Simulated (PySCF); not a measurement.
# SiPH5F (charge +1): single-point calculation

System: SiPH5F, charge +1.
Method: HF/def2-SVP, RHF, dispersion D4 (PySCF 2.14.0).

The geometry comes from this level: GFN2-xTB.

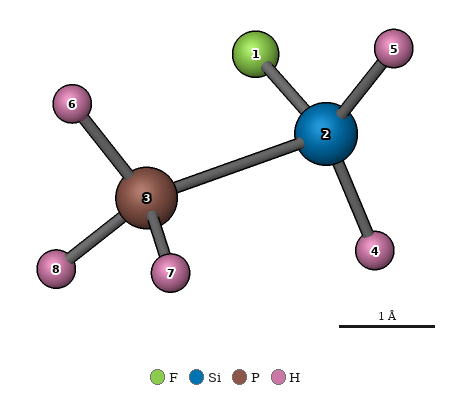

*The input geometry (ball-and-stick view, seen at a tilt; atoms are numbered from 1 in the order of the input).*

Bond lengths as drawn: F–Si 1.59 Å, H–P 1.38 Å, H–Si 1.45 Å and P–Si 2.36 Å.

### Input file (calc.py)
```python
# F[SiH2][PH3+]
from pyscf import gto

mol = gto.M(
    atom=[
    ('F', (-1.676460, 1.335290, -0.121770)),
    ('Si', (-0.534500, 0.647880, -0.981780)),
    ('P', (0.511240, -0.571550, 0.741360)),
    ('H', (-1.120430, -0.364300, -1.837800)),
    ('H', (0.444450, 1.642860, -1.370230)),
    ('H', (1.041920, 0.144780, 1.792720)),
    ('H', (1.590120, -1.337250, 0.363260)),
    ('H', (-0.256330, -1.497690, 1.414240)),
],
    verbose=4,
    charge=1,
    max_memory=1860,
    basis='def2-svp',
    spin=0,
)

calc0 = mol.RHF()
calc0 = calc0.density_fit(auxbasis='cc-pvdz-jkfit')
calc0.disp = 'd4'
calc0.kernel()

etot = calc0.e_tot
print('E(%s) = %.9f' % ('HF', etot))
```

Launched with:
```bash
OMP_NUM_THREADS=1 python calc.py
```

### The program's output
```
PySCF version 2.14.0

[INPUT] num. atoms = 8
[INPUT] num. electrons = 42
[INPUT] charge = 1
[INPUT] spin (= nelec alpha-beta = 2S) = 0
[INPUT] symmetry False subgroup None
[INPUT] Mole.unit = angstrom
[INPUT] Symbol           X                Y                Z      unit          X                Y                Z       unit  Magmom
[INPUT]  1 F     -1.676460000000   1.335290000000  -0.121770000000 AA   -3.168050258788   2.523332396870  -0.230111950188 Bohr   0.0
[INPUT]  2 Si    -0.534500000000   0.647880000000  -0.981780000000 AA   -1.010058613580   1.224315761583  -1.855295314575 Bohr   0.0
[INPUT]  3 P      0.511240000000  -0.571550000000   0.741360000000 AA    0.966103583923  -1.080072966495   1.400967359708 Bohr   0.0
[INPUT]  4 H     -1.120430000000  -0.364300000000  -1.837800000000 AA   -2.117305841746  -0.688427227179  -3.472938671726 Bohr   0.0
[INPUT]  5 H      0.444450000000   1.642860000000  -1.370230000000 AA    0.839888776063   3.104555461003  -2.589359427663 Bohr   0.0
[INPUT]  6 H      1.041920000000   0.144780000000   1.792720000000 AA    1.968943443707   0.273594548315   3.387749818030 Bohr   0.0
[INPUT]  7 H      1.590120000000  -1.337250000000   0.363260000000 AA    3.004891305193  -2.527036260075   0.686461912010 Bohr   0.0
[INPUT]  8 H     -0.256330000000  -1.497690000000   1.414240000000 AA   -0.484393497510  -2.830223919500   2.672526274405 Bohr   0.0

nuclear repulsion = 161.85293513736
number of shells = 37
number of NR pGTOs = 131
number of NR cGTOs = 75
basis = def2-svp
ecp = {}

******** <class 'pyscf.df.df_jk.DFRHF'> ********
method = DFRHF
initial guess = minao
damping factor = 0
level_shift factor = 0
DIIS = <class 'pyscf.scf.diis.CDIIS'>
diis_start_cycle = 1
diis_space = 8
diis_damp = 0
SCF conv_tol = 1e-09
SCF conv_tol_grad = None
SCF max_cycles = 50
direct_scf = False
Set gradient conv threshold to 3.16228e-05
Initial guess from minao.
******** <class 'pyscf.df.df.DF'> ********
auxbasis = cc-pvdz-jkfit
Calc dispersion correction with DFTD4.
Parameters: xc=hf, atm=True
init E= -731.680327421815
  HOMO = -0.368742675876914  LUMO = 0.0390514813659522  gap/eV = 11.09664
cycle= 1 E= -731.448654540002  delta_E= 0.232  |g|= 0.574  |ddm|= 2.36
  HOMO = -0.714264838766371  LUMO = -0.150111574827457  gap/eV = 15.35139
cycle= 2 E= -731.529964684628  delta_E= -0.0813  |g|= 0.305  |ddm|= 0.758
  HOMO = -0.699195875232838  LUMO = -0.110482395760279  gap/eV = 16.01971
cycle= 3 E= -731.546315305474  delta_E= -0.0164  |g|= 0.057  |ddm|= 0.25
  HOMO = -0.686422731367491  LUMO = -0.0963912793187975  gap/eV = 16.05557
cycle= 4 E= -731.547363422471  delta_E= -0.00105  |g|= 0.0116  |ddm|= 0.0632
  HOMO = -0.690494585309521  LUMO = -0.0979884213726483  gap/eV = 16.12291
cycle= 5 E= -731.547433641595  delta_E= -7.02e-05  |g|= 0.00213  |ddm|= 0.017
  HOMO = -0.690664795238867  LUMO = -0.0980982789255127  gap/eV = 16.12456
cycle= 6 E= -731.547436903498  delta_E= -3.26e-06  |g|= 0.000432  |ddm|= 0.00482
  HOMO = -0.690777974761273  LUMO = -0.09814591616913  gap/eV = 16.12634
cycle= 7 E= -731.547437041363  delta_E= -1.38e-07  |g|= 7.64e-05  |ddm|= 0.00141
  HOMO = -0.690767638193125  LUMO = -0.098137151866089  gap/eV = 16.12630
cycle= 8 E= -731.547437045657  delta_E= -4.29e-09  |g|= 1.58e-05  |ddm|= 0.000216
  HOMO = -0.690768083804392  LUMO = -0.0981378621474041  gap/eV = 16.12629
cycle= 9 E= -731.547437045825  delta_E= -1.68e-10  |g|= 3.21e-06  |ddm|= 3.87e-05
  HOMO = -0.690767893455116  LUMO = -0.0981377757719821  gap/eV = 16.12629
Extra cycle  E= -731.54743704583  delta_E= -4.77e-12  |g|= 1.3e-06  |ddm|= 5.83e-06
converged SCF energy = -731.54743704583
E(HF) = -731.547437046
```

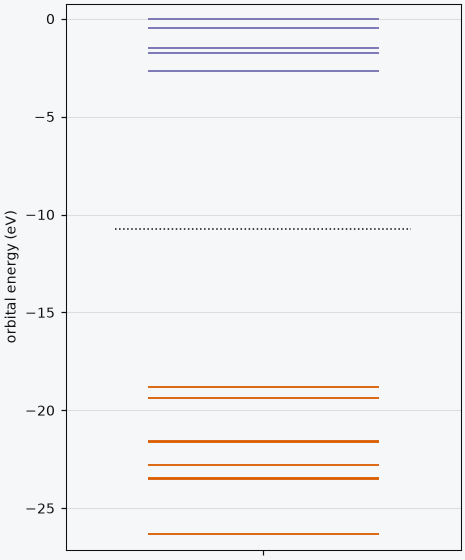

*Orbital energies near the frontier; the dotted line parts filled from empty levels, and levels within 0.02 eV of each other stand side by side.*

Highest filled −18.80 eV, lowest empty −2.67 eV, 16.13 eV apart.

### Summary

- outcome: converged
- total energy: −731.547437 hartree
- dispersion energy: −0.015232 hartree
- basis functions: 75
- HOMO: −18.80 eV
- LUMO: −2.67 eV
- hardware: 1 thread of Arm Neoverse V2, 24 GiB of memory available, shared host
- wall time: 0.98 s
- peak memory: 0.14 GiB

The record of the run, not the program, notes: dipole of an ion depends on the origin.
